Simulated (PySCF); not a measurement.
| atom | x (Å) | y (Å) | z (Å) |
| --- | --- | --- | --- |
| C | -1.6568 | 0.6546 | 0.4850 |
| S | -1.0452 | -1.0529 | 0.1009 |
| O | -1.9404 | -1.6148 | -0.9050 |
| C | 0.4687 | -0.6702 | -0.6652 |
| C | 1.4768 | -0.0298 | 0.1124 |
| O | 1.3106 | 0.4269 | 1.2327 |
| O | 2.6619 | 0.0724 | -0.5269 |
| H | -1.8262 | 1.1785 | -0.4487 |
| H | -0.8899 | 1.1270 | 1.0874 |
| H | -2.5825 | 0.5474 | 1.0388 |
| H | 0.7315 | -1.1865 | -1.5725 |
| H | 3.2927 | 0.5467 | 0.0352 |

Geometry: GFN2-xTB.

Method: PySCF, UKS B3LYP, pcH-1 on C H O S, non-relativistic, mean-field spin-orbit, GIAO.

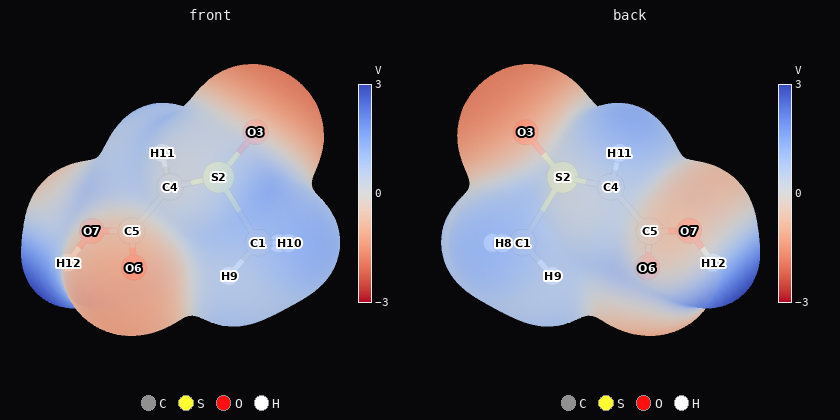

C₃H₅O₃S (doublet). The electrostatic potential painted on the density surface at 0.002 e/bohr³, seen from the front and from behind; red is negative and blue positive.

Question: Where is the surface potential most negative and most positive?

Answer: The most negative region (about −1.8 V, or −42 kcal/mol for a unit charge) lies over O3, the most positive (about +2.9 V, or +67 kcal/mol for a unit charge) over H12. O3 is a likely acceptor of a hydrogen bond.

Time and hardware: the PySCF run behind this (12 atoms in its input) needed 57 s (wall time) on one thread of Arm Neoverse V1, with a peak memory of 0.9 GiB. The host was shared with other jobs, which can slow a run.
